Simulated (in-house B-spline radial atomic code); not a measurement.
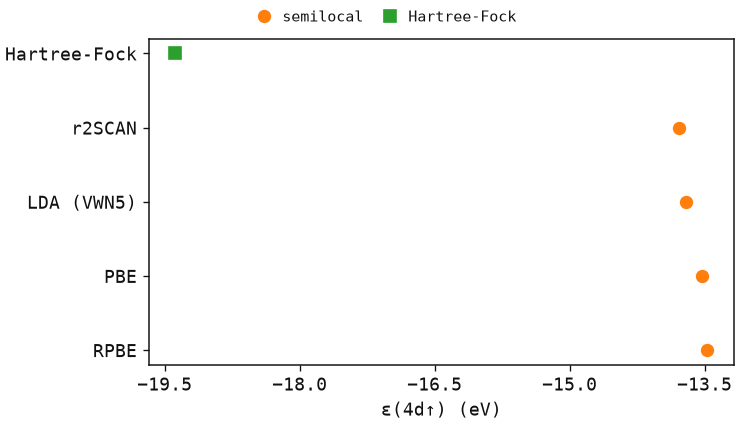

System: the ruthenium ion Ru⁺, configuration [Kr] 4d7 (high spin). All runs are non-relativistic, spin-polarised and spherical, computed with an in-house B-spline radial code. Hartree-Fock is the average over the configuration. The plot shows the eigenvalue (eV) of the 4d up orbital by 5 methods.

Q: How much do the methods differ, and in which order?

A: The deepest is Hartree-Fock (−19.4) and the shallowest RPBE (−13.5), a spread of 5.91 eV. In order (eV): Hartree-Fock (−19.4), r2SCAN (−13.8), LDA (VWN5) (−13.7), PBE (−13.5), RPBE (−13.5). On the whole, exact exchange removes self-interaction and deepens occupied levels.

Cost: 5 timed runs behind this took 0.21 to 0.43 s of wall time each (median 0.34 s), on one thread (processor not recorded).
